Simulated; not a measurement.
# Stack of 1T-MgBr2 under 1T-PtTe2, upper layer turned by 180° in a perpendicular field

Aim: how the stack of 1T-MgBr2 under 1T-PtTe2, upper layer turned by 180° screens a field along its normal, and what the field does to its bands. A positive field points along +c.

Program: an electronic-structure code. Level of theory: plane-wave DFT, PBE-D3(BJ), built-in PAW. Results are calculated unless marked as measured.

## 1. The structure

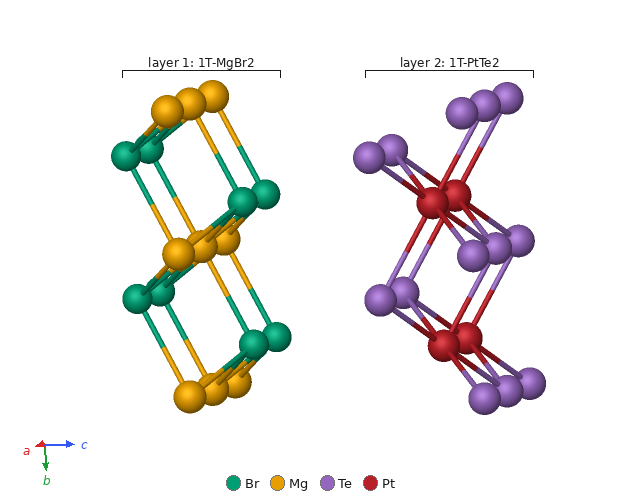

The starting structure, seen from the side, with the c axis across the page (bromine teal, magnesium orange, tellurium purple, platinum red). 2×2×1 cells are drawn. Bonds to atoms that aren't drawn are left out. Some periodic images of atoms are drawn too.

The cell holds 6 atoms: 2 Br, 1 Mg, 2 Te and 1 Pt. Its edges and angles: a = 3.950 Å, b = 3.950 Å, c = 47.375 Å, α = 90.0°, β = 90.0°, γ = 120.0°. Regions: layer 1: 1T-MgBr2, 3 atoms (2 Br and 1 Mg); layer 2: 1T-PtTe2, 3 atoms (2 Te and 1 Pt). Vacuum lies along c.

## 2. Relaxation

The starting cell is a guess, so the in-plane lattice and the atoms are relaxed first, with the slab cut off from its images along the normal.

File input.yaml:

```yaml
crystal:
  lattice:
    - [3.95, 0.0, 0.0]
    - [-1.975, 3.4208003449, 0.0]
    - [0.0, 0.0, 47.3745391393]
  atoms:
    - { symbol: Br, position: [0.6666666667, 0.3333333333, 0.4137243413] }
    - { symbol: Mg, position: [0.0, 0.0, 0.439858763] }
    - { symbol: Br, position: [0.3333333333, 0.6666666667, 0.4659931846] }
    - { symbol: Te, position: [0.6666666667, 0.3333333333, 0.5345954351] }
    - { symbol: Pt, position: [0.3333333333, 0.6666666667, 0.5604355469] }
    - { symbol: Te, position: [0.0, 0.0, 0.5862756587] }
  periodic: [true, true, false]
kpoints:
  mp_grid: { grid: [12, 12, 1] }
hamiltonian:
  xc: pbe
  dispersion: d3bj
scf:
  occupations: { method: fermi_dirac, width: 0.05 }
  convergence: { dr2_threshold: 1.0e-09 }
relax:
  f_tol: 0.004
  max_steps: 90
  cell: {}
output:
  write_potential: true
  write_density: true
  volumetric_format: npy
```

The run is started by

```console
$ dft run input.yaml --threads 4 --pin off --max-ram 8192MiB --backend cpu --events-out ev --progress --plain --runs-dir out
```

Numbers of over 12 decimals in the logs are rounded to 6 here.

Output:

```text
Warning: relax.cell: scf.convergence.dr2_threshold = 1e-9 eV is looser than the 1.81645413394e-10 eV advised for a relaxation that steers and ends on the stress (1e-10 eV for each atom of the cell: 6, times the square of relax.cell.stress_2d_tol = 0.05 N/m over 18.2 Å (the atoms' height at the walk's start and 5 Å past either face), 2.751e-2 GPa, over a crystal's default 0.05). What an SCF threshold leaves in a stress goes as its square root, and in the free energy as the threshold itself, and one threshold admits the most on a small cell: [figures from the program's tests cut] Set scf.convergence.dr2_threshold to 1.81645413394e-10 eV or tighter. [rest of the remark cut]
Engine: dft, x86_64-unknown-linux-gnu
Pseudopotentials: kind: paw
Pseudopotential: Br, paw, valence charge 7, recommended cutoff 420 eV (normal), Br.paw
Pseudopotential: Mg, paw, valence charge 10, recommended cutoff 420 eV (normal), Mg.paw
Pseudopotential: Te, paw, valence charge 16, recommended cutoff 420 eV (normal), Te.paw
Pseudopotential: Pt, paw, valence charge 18, recommended cutoff 420 eV (normal), Pt.paw
Functional definition: PBE
  parameter kappa = 0.804
  parameter beta = 0.066725
  exchange = pbe_x(kappa = kappa, mu = beta*pi^2/3)
  correlation = pbe_c(beta = beta)
Crystal: 6 atoms, lattice volume = 640.132 Å³
Basis set: ecut = 420 eV, 12651 PW (Γ), exchange–correlation on 54×54×640 points (8 copies of the dense FFT grid, shifted against one another)
Bands: 45, of which v1, the nominal top of the filled ones, is band 37 counted from 1 (36 counted from 0)
Symmetry: 6 space group operations
Space group: P3m1 (ITA 156), of the structure as read, at distance tolerance 8.6e-5 Å
k-points: 19 of 144 (time reversal used)
Non-local potential: Br, projectors of the file, l = 0: 2, l = 1: 2, l = 2: 2
Non-local potential: Mg, projectors of the file, l = 0: 3, l = 1: 2, l = 2: 1
Non-local potential: Te, projectors of the file, l = 0: 2, l = 1: 2, l = 2: 2, l = 3: 2
Non-local potential: Pt, projectors of the file, l = 0: 3, l = 1: 2, l = 2: 2, l = 3: 1
PAW form: soft (Blöchl's): semilocal exchange-correlation on the pseudo side does not see the compensation charge
PAW one-centre angular grid: Br, 110 points (default); XC on 64 Gauss nodes
PAW one-centre angular grid: Mg, 110 points (default); XC on 64 Gauss nodes
PAW one-centre angular grid: Te, 590 points (default); XC on 64 Gauss nodes
PAW one-centre angular grid: Pt, 590 points (default); XC on 64 Gauss nodes
Initial density: superposition of atomic densities (neutral atoms: chi_scale 0, normalization atom), corrected by the library's trained network
Initial wavefunctions: pseudopotential atomic-orbital guess
Functional: x = pbe(κ = 0.804, μ = 0.219515), c = pbe(β = 0.066725)
SCF iter   1: F=—  HF=-33979.704911 eV  |F-HF|=—  |Δ(HF+E_count)|=         —  Δρ=1.07e-3  dr2=1.76e-2  ethr=1.77e-3  ⟨swp⟩=19.4  Hψ=6496  notcnv=0  defer=13
preconditioner: auto → Resta (q_TF=auto, 1.904 Å⁻¹)  ε∞=1.8  [insulator: Δε(μ)=0.807 eV  Ē_g=10.117 eV  σ=0.050 eV  W_gap=1.00  n_scr=70 (ndim 8)  ℏωp=9.0 eV  f_vac=0.747  D(μ)=0.00/eV (n_scr^D=0)  ε∞_Penn≈1.8  vacuum switching on, ρ_ref=7.4e-3 e/Å³]
SCF iter   2: F=—  HF=-33979.707799 eV  |F-HF|=—  |Δ(HF+E_count)|=   2.89e-3  Δρ=5.66e-4  dr2=1.21e-2  ethr=2.37e-5  ⟨swp⟩=4.2  Hψ=2373  notcnv=0  defer=43
SCF iter   3: F=—  HF=-33979.707847 eV  |F-HF|=—  |Δ(HF+E_count)|=   4.73e-5  Δρ=4.09e-4  dr2=1.20e-2  ethr=1.63e-5  ⟨swp⟩=3.4  Hψ=1476  notcnv=0  defer=43
SCF iter   4: F=—  HF=-33979.706873 eV  |F-HF|=—  |Δ(HF+E_count)|=   9.74e-4  Δρ=1.96e-4  dr2=2.57e-4  ethr=1.62e-5  ⟨swp⟩=2.9  Hψ=1239  notcnv=0  defer=43
SCF iter   5: F=—  HF=-33979.706968 eV  |F-HF|=—  |Δ(HF+E_count)|=   9.49e-5  Δρ=9.34e-5  dr2=8.25e-5  ethr=3.48e-7  ⟨swp⟩=3.8  Hψ=1914  notcnv=0  defer=43
SCF iter   6: F=—  HF=-33979.707007 eV  |F-HF|=—  |Δ(HF+E_count)|=   3.89e-5  Δρ=3.31e-5  dr2=7.21e-6  ethr=1.11e-7  ⟨swp⟩=2.9  Hψ=1291  notcnv=0  defer=43
SCF iter   7: F=—  HF=-33979.707014 eV  |F-HF|=—  |Δ(HF+E_count)|=   7.06e-6  Δρ=1.06e-5  dr2=7.98e-7  ethr=9.74e-9  ⟨swp⟩=3.3  Hψ=1646  notcnv=0  defer=43
SCF iter   8: F=—  HF=-33979.707104 eV  |F-HF|=—  |Δ(HF+E_count)|=   9.00e-5  Δρ=3.63e-6  dr2=7.24e-8  ethr=1.08e-9  ⟨swp⟩=3.1  Hψ=1712  notcnv=0  defer=43
SCF iter   9: F=—  HF=-33979.707104 eV  |F-HF|=—  |Δ(HF+E_count)|=   1.29e-7  Δρ=8.35e-7  dr2=6.17e-9  ethr=9.78e-11  ⟨swp⟩=2.9  Hψ=1628  notcnv=0  defer=43
SCF iter  10: F=-33979.707104 eV  HF=-33979.707104 eV  |F-HF|=1.49e-9  |Δ(HF+E_count)|=   1.05e-8  Δρ=2.88e-7  dr2=6.90e-10  ethr=1.35e-12  ⟨swp⟩=13.4  Hψ=7008  notcnv=0
SCF 1 converged in 10 iterations: F = -33979.707104 eV  dr2 = 6.90e-10
  greatest PAW one-centre occupation: 1.000 electrons in one spin orbital (limit 2), on the Pt atom at site 4 (counted from 0), in its partial waves of l = 0
relax step   1: F+E_penalty+E_count = -33979.70710410 eV  Δ(F+E_penalty+E_count) = +0.000e0 eV  max|allowed force component| = 2.579e0 eV/Å  Δτ_max = 0.0000 Å  P = +9.446 N/m  Ω = 640.132 Å³  fix = [c, alpha, beta]  reactions: c +0.000 N/m  (10 SCF iters, accepted)
Crystal: 6 atoms, lattice volume = 647.552 Å³
Basis set: ecut = 420 eV, 12759 PW (Γ), exchange–correlation on 54×54×640 points (8 copies of the dense FFT grid, shifted against one another)
Initial density: handed on by an earlier stage of this run
Initial wavefunctions: those handed on with the density
iter 1 solved again at ethr=1.36e-4 eV; its pass at ethr=3.10e-3 eV (dr2=1.01e-1 eV) is discarded
SCF iter   1: F=—  HF=-33980.410471 eV  |F-HF|=—  |Δ(HF+E_count)|=         —  Δρ=3.90e-3  dr2=1.06e-1  ethr=1.36e-4  ⟨swp⟩=4.3  Hψ=5892  notcnv=0
preconditioner: auto → Resta (q_TF=auto, 1.901 Å⁻¹)  ε∞=1.9  [insulator: Δε(μ)=0.654 eV  Ē_g=9.633 eV  σ=0.050 eV  W_gap=1.00  n_scr=70 (ndim 8)  ℏωp=9.0 eV  f_vac=0.740  D(μ)=0.00/eV (n_scr^D=0)  ε∞_Penn≈1.9  vacuum switching on, ρ_ref=6.7e-3 e/Å³]
SCF iter   2: F=—  HF=-33980.397392 eV  |F-HF|=—  |Δ(HF+E_count)|=   1.31e-2  Δρ=2.44e-3  dr2=6.46e-2  ethr=1.36e-4  ⟨swp⟩=6.0  Hψ=2087  notcnv=0  defer=4
SCF iter   3: F=—  HF=-33980.403994 eV  |F-HF|=—  |Δ(HF+E_count)|=   6.60e-3  Δρ=1.74e-3  dr2=1.66e-1  ethr=8.73e-5  ⟨swp⟩=3.9  Hψ=1539  notcnv=0  defer=36  recentre
SCF iter   4: F=—  HF=-33980.393885 eV  |F-HF|=—  |Δ(HF+E_count)|=   1.01e-2  Δρ=9.10e-4  dr2=2.56e-2  ethr=8.73e-5  ⟨swp⟩=3.9  Hψ=1253  notcnv=0  defer=36
SCF iter   5: F=—  HF=-33980.392228 eV  |F-HF|=—  |Δ(HF+E_count)|=   1.66e-3  Δρ=3.90e-4  dr2=6.04e-4  ethr=3.45e-5  ⟨swp⟩=1.7  Hψ=1080  notcnv=0  defer=18
[...]
SCF iter  10: F=—  HF=-33980.480968 eV  |F-HF|=—  |Δ(HF+E_count)|=   2.62e-8  Δρ=5.69e-7  dr2=2.48e-9  ethr=2.47e-11  ⟨swp⟩=3.0  Hψ=1697  notcnv=0  defer=14
SCF iter  11: F=—  HF=-33980.480968 eV  |F-HF|=—  |Δ(HF+E_count)|=   2.24e-9  Δρ=3.32e-7  dr2=2.74e-9  ethr=1.35e-12  ⟨swp⟩=12.2  Hψ=6283  notcnv=0
SCF iter  12: F=-33980.480968 eV  HF=-33980.480968 eV  |F-HF|=1.02e-10  |Δ(HF+E_count)|=  1.16e-10  Δρ=1.46e-7  dr2=3.58e-10  ethr=1.35e-12  ⟨swp⟩=8.4  Hψ=5573  notcnv=0
SCF 3 converged in 12 iterations: F = -33980.480968 eV  dr2 = 3.58e-10
relax step   3: F+E_penalty+E_count = -33980.48096847 eV  Δ(F+E_penalty+E_count) = -8.837e-2 eV  max|allowed force component| = 2.055e-1 eV/Å  Δτ_max = 0.1943 Å  P = -0.556 N/m  Ω = 642.558 Å³  energy of the carried Pulay correction = -9.900e-5 eV  fix = [c, alpha, beta]  reactions: c -0.000 N/m  (12 SCF iters, accepted)
[...]
relax step   4: F+E_penalty+E_count = -33980.49919358 eV  Δ(F+E_penalty+E_count) = -1.823e-2 eV  max|allowed force component| = 7.757e-2 eV/Å  Δτ_max = 0.1499 Å  P = -0.408 N/m  Ω = 636.373 Å³  energy of the carried Pulay correction = +1.542e-4 eV  fix = [c, alpha, beta]  reactions: c -0.000 N/m  (12 SCF iters, accepted)
[...]
relax step   5: F+E_penalty+E_count = -33980.50118364 eV  Δ(F+E_penalty+E_count) = -1.990e-3 eV  max|allowed force component| = 1.309e-2 eV/Å  Δτ_max = 0.0283 Å  P = -0.071 N/m  Ω = 633.132 Å³  energy of the carried Pulay correction = +2.879e-4 eV  fix = [c, alpha, beta]  reactions: c -0.000 N/m  (9 SCF iters, accepted)
[...]
relax step   6: F+E_penalty+E_count = -33980.50122702 eV  Δ(F+E_penalty+E_count) = -4.338e-5 eV  max|allowed force component| = 1.005e-2 eV/Å  Δτ_max = 0.0014 Å  P = +0.039 N/m  Ω = 632.477 Å³  energy of the carried Pulay correction = +3.149e-4 eV  fix = [c, alpha, beta]  reactions: c +0.000 N/m  (7 SCF iters, accepted)
[...]
relax step   7: F+E_penalty+E_count = -33980.50122861 eV  Δ(F+E_penalty+E_count) = -1.585e-6 eV  max|allowed force component| = 8.012e-5 eV/Å  Δτ_max = 0.0004 Å  P = +0.002 N/m  Ω = 632.671 Å³  energy of the carried Pulay correction = +3.069e-4 eV  fix = [c, alpha, beta]  reactions: c +0.000 N/m  (7 SCF iters, accepted)
Initial wavefunctions: pseudopotential atomic-orbital guess (no wavefunctions were taken with the density)
iter 1 solved again at ethr=3.94e-6 eV; its pass at ethr=3.10e-3 eV (dr2=2.92e-3 eV) is discarded
SCF iter   1: F=—  HF=-33980.500817 eV  |F-HF|=—  |Δ(HF+E_count)|=         —  Δρ=7.43e-6  dr2=7.49e-8  ethr=3.94e-6  ⟨swp⟩=4.9  Hψ=9154  notcnv=0
eigensolver tolerance schedule: the retry pair's looser diagonalisation over-reported the residual by 38961.78 of it (diagonalisation noise at an unbounded share of the residual, at the tolerance the schedule requests for it); recorded, not acted on — ethr = c·dr2/N_el stays at c = 1.0e-1
SCF iter   2: F=—  HF=-33980.500940 eV  |F-HF|=—  |Δ(HF+E_count)|=   1.23e-4  Δρ=4.33e-6  dr2=5.55e-8  ethr=1.01e-10  ⟨swp⟩=6.8  Hψ=3683  notcnv=0
SCF iter   3: F=—  HF=-33980.500940 eV  |F-HF|=—  |Δ(HF+E_count)|=   2.03e-8  Δρ=2.48e-6  dr2=1.71e-7  ethr=7.50e-11  ⟨swp⟩=3.4  Hψ=1672  notcnv=0  recentre
SCF iter   4: F=—  HF=-33980.500940 eV  |F-HF|=—  |Δ(HF+E_count)|=   4.37e-9  Δρ=1.60e-6  dr2=7.16e-8  ethr=7.50e-11  ⟨swp⟩=2.3  Hψ=1167  notcnv=0
SCF iter   5: F=—  HF=-33980.500940 eV  |F-HF|=—  |Δ(HF+E_count)|=   2.06e-9  Δρ=4.87e-7  dr2=1.75e-9  ethr=7.50e-11  ⟨swp⟩=2.3  Hψ=1144  notcnv=0
SCF iter   6: F=-33980.500940 eV  HF=-33980.500940 eV  |F-HF|=3.06e-10  |Δ(HF+E_count)|=  2.69e-10  Δρ=2.08e-7  dr2=1.19e-10  ethr=1.35e-12  ⟨swp⟩=20.5  Hψ=6999  notcnv=0
SCF 8 converged in 6 iterations: F = -33980.500940 eV  dr2 = 1.19e-10
relax step   8: F+E_penalty+E_count = -33980.50094028 eV  Δ(F+E_penalty+E_count) = +2.883e-4 eV  max|allowed force component| = 8.757e-5 eV/Å  Δτ_max = 0.0000 Å  P = +0.000 N/m  Ω = 632.671 Å³  fix = [c, alpha, beta]  reactions: c +0.000 N/m  stress off target by 1.63e-4 N/m on what of the cell is left free  SCF on the basis re-selected at this cell (its energy is not comparable with the rows above)  (6 SCF iters)
basis re-selected at this cell: Δ(F+E_penalty+E_count) = +2.883e-4 eV, ΔP = -0.001 N/m vs the last step (what re-selecting the basis moved, of the pressure what is left beyond the Pulay correction that the steps carried, after the strain that the cell walked since its last selection, with what the two solves' SCF thresholds leave and, on support functions, any second-order correction that the steps lacked; it is no m [...]
WARN: The output density's exchange-correlation potential varies sharply where the density is thin. Do not read a vacuum level from v_tot or v_xc, or from such a field of the output density. On a cell that repeats whose density bears no net charge and no dipole along the vacuum's axis use v_es (v_loc + v_h of the components); under efield.dipole_correction with no amplitude use v_es + v_field, which holds any externa [...]
SCF converged after 6 iterations
Free energy (F): -33980.500940 eV
Harris-Foulkes:  -33980.500940 eV  (|F-HF|=3.06e-10)
Internal energy: -33980.500648 eV  (E = F + TS)
E sigma→0 (E₀):  -33980.500794 eV
Entropy (-TS):   -0.000292 eV (-0.049 meV/atom)
Fermi energy:    -4.250121 eV
--- Per-component energies (eV) ---
  E_band       = -2233.468042
  E_kinetic    = 1343.978403
  E_local      = -315662.583402  (includes V_loc(G=0)·N_el)
  E_nonlocal   = -185.661157
  E_hartree    = 157065.145256
  E_xc         = -1069.651165
  E_vxc        = -757.342197  (∫ρ·V_xc dr)
  E_paw        = -23565.622362  (= ΣΔE_a)
  E_vpaw       = -1102.151458  (= ΣTr[D̂ρ^β])
  E_aug_tail   = -0.000194  (compensation charges beyond the density's cutoff)
  E_ewald      = 148095.786475
  E_disp       = -1.892501  (pairwise vdW)
  E_smearing   = -0.000292  (= −TS)
  E_closure    = -0.000000  (closes the sum)
  Σ components = -33980.500940   (vs F -33980.500940, Δ=0.00e0)
--- Forces (eV/Å), atoms counted from 1 ---
  atom   1  Br     0.00000000     0.00000000     0.00000702
  atom   2  Mg     0.00000000    -0.00000000    -0.00005275
  atom   3  Br     0.00000000     0.00000000    -0.00000344
  atom   4  Te    -0.00000000    -0.00000000     0.00004551
  atom   5  Pt     0.00000000    -0.00000000    -0.00008458
  atom   6  Te     0.00000000     0.00000000     0.00008743
  max |Σ_I F_I| component: 8.10e-7 eV/Å
--- 2D stress c σ (N/m, compression-positive) ---
        0.000163      -0.000000      -0.000000
       -0.000000       0.000163      -0.000000
       -0.000000      -0.000000       0.000000
  P = ½ c Tr σ = 0.0002 N/m
--- Band table (eV; the first three rows and the last of 19) ---
  k-point 0: bands = [... 33 lower, -6.6463, -5.3397, -4.4905, -4.4905, -2.6497, -2.1517, -2.1517, -1.5617, ... 4 higher]
  k-point 1: bands = [... 33 lower, -6.7705, -5.2261, -4.7631, -4.5516, -2.7341, -2.3869, -2.2809, -1.2986, ... 4 higher]
  k-point 2: bands = [... 33 lower, -7.1192, -5.3057, -4.9876, -4.7831, -3.5853, -2.4931, -1.8690, -0.7851, ... 4 higher]
  k-point 18: bands = [... 33 lower, -7.7759, -7.2322, -6.3008, -6.2931, -3.6448, -3.6289, -1.1488, -0.3545, ... 4 higher]
  the weakly bound empty levels are not read free of the cell's end (no_gap_told)
--- Relaxed structure (7 steps of the walk, 7 accepted, 1 SCFs on fresh bases) ---
  F+E_penalty+E_count = -33980.50094028 eV   max|allowed force component| = 8.757e-5 eV/Å   (the final SCF, on the basis selected at the relaxed cell)
  cell:  # Å, volume = 632.6711 Å³
    - [3.926912, 0, 0]
    - [-1.963456, 3.400806, 0]
    - [0, 0, 47.3745391393]
  atoms:
    - { symbol: Br, position: [0.666667, 0.333333, 0.403829] }
    - { symbol: Mg, position: [-4.285463406636985e-18, 0, 0.435031] }
    - { symbol: Br, position: [0.333333, 0.666667, 0.466123] }
    - { symbol: Te, position: [0.666667, 0.333333, 0.535127] }
    - { symbol: Pt, position: [0.333333, 0.666667, 0.565255] }
    - { symbol: Te, position: [8.20420178189689e-18, 0, 0.595518] }
```

Elapsed: 3.8 min, on 4 threads of Intel Xeon at 2.50GHz (Skylake/Cascade Lake), shared host; peak memory 1.3 GiB.

Step by step:

| step | energy less that of the first step (eV) | largest force component (eV/Å) | volume (Å³) |
| --- | --- | --- | --- |
| 1 | 0.0000 | 2.5791 | 640.13 |
| 2 | -0.6855 | 0.6392 | 647.55 |
| 3 | -0.7739 | 0.2055 | 642.56 |
| 4 | -0.7921 | 0.0776 | 636.37 |
| 5 | -0.7941 | 0.0131 | 633.13 |
| 6 | -0.7941 | 0.0100 | 632.48 |
| 7 | -0.7941 | 0.0001 | 632.67 |
| 8* | -0.7938 | 0.0001 | 632.67 |

Relaxation steps marked * repeat the geometry before them on a plane-wave basis chosen anew for their cell, so energy and pressure can jump there.

Forces are held to the 6 operations that the run works with; a distortion that breaks them can't arise in this run.

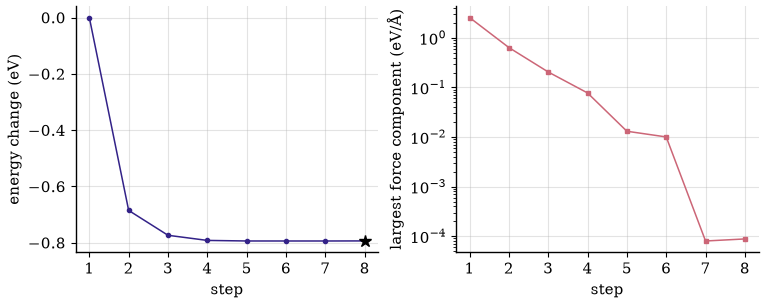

Energy and largest force along the relaxation. Stars mark steps on a basis chosen anew.

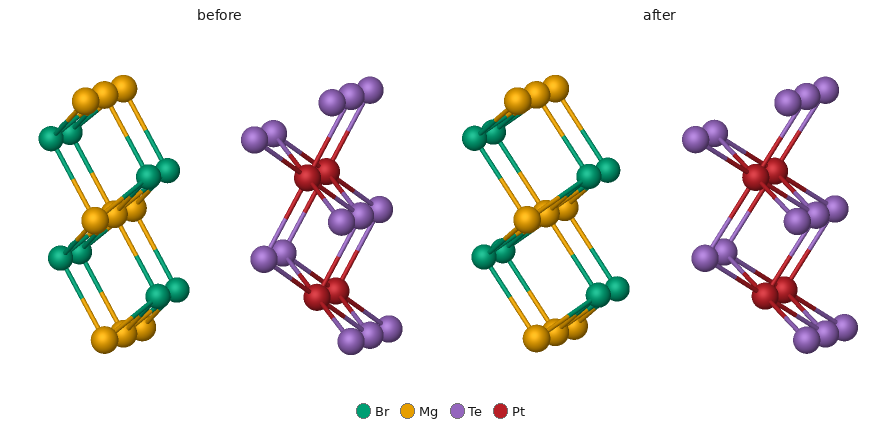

Before and after, at one scale. Bonds to atoms that aren't drawn are left out.

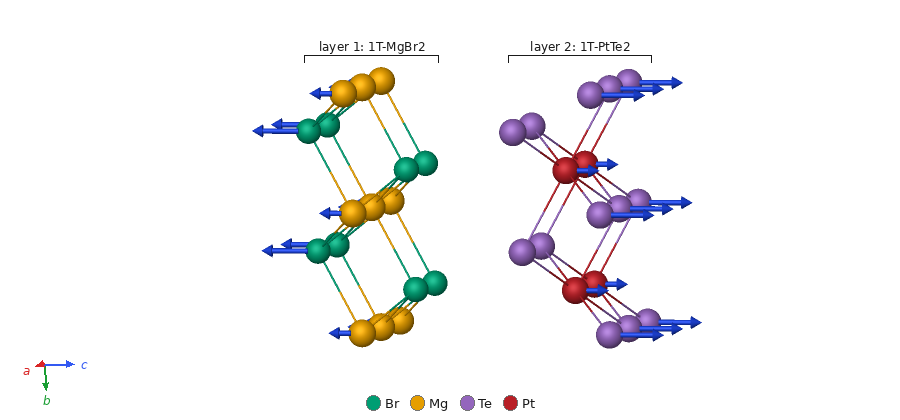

Displacements in the relaxation, exaggerated, measured against the changing cell; the longest in the cell stands for 0.47 Å. Bonds to atoms that aren't drawn are left out. 2×2×1 cells are drawn. Some periodic images of atoms are drawn too.

| cell as run | before | after | change |
| --- | --- | --- | --- |
| a (Å) | 3.950 | 3.927 | -0.6 % |
| b (Å) | 3.950 | 3.927 | -0.6 % |

The atoms that moved most (Å, along periodic axes as changes of fractional coordinates times the final cell, across vacuum about the mean position):

| atom | dx | dy | dz | length |
| --- | --- | --- | --- | --- |
| Br1 | 0.000 | 0.000 | -0.469 | 0.469 |
| Te6 | 0.000 | 0.000 | 0.438 | 0.438 |
| Mg2 | 0.000 | 0.000 | -0.229 | 0.229 |
| Pt5 | 0.000 | 0.000 | 0.228 | 0.228 |
| Te4 | 0.000 | 0.000 | 0.025 | 0.025 |
| Br3 | 0.000 | 0.000 | 0.006 | 0.006 |

The relaxed structure:

```xyz
6
Lattice="3.9269 0.0000 0.0000 -1.9635 3.4008 0.0000 0.0000 0.0000 47.3745" Properties=species:S:1:pos:R:3
Br    1.9635    1.1336   19.1312
Mg    0.0000    0.0000   20.6094
Br    0.0000    2.2672   22.0824
Te    1.9635    1.1336   25.3514
Pt    0.0000    2.2672   26.7787
Te    0.0000    0.0000   28.2124
```

This step gave:

| Item | Value |
| --- | --- |
| energy at zero smearing | -33980.5008 eV |

The lattice constant a goes from 3.950 to 3.927 Å.

(Continued in part 2 of 2.)

[Logs are printed without paths, hosts, clocks, repeated set-up lines and the standing remarks that a program may print on its own settings, such as how far it seeks lower states.]

[Hosts, paths, dates, database ids (printed as entryN), source tags and the programs' standing remarks are cut or masked in the printed files.]

[Maps of the electrostatic potential energy from the program leave out the sawtooth potential of an applied field or a dipole correction, so their vacuum need not be flat; planar profiles and work functions include it.]
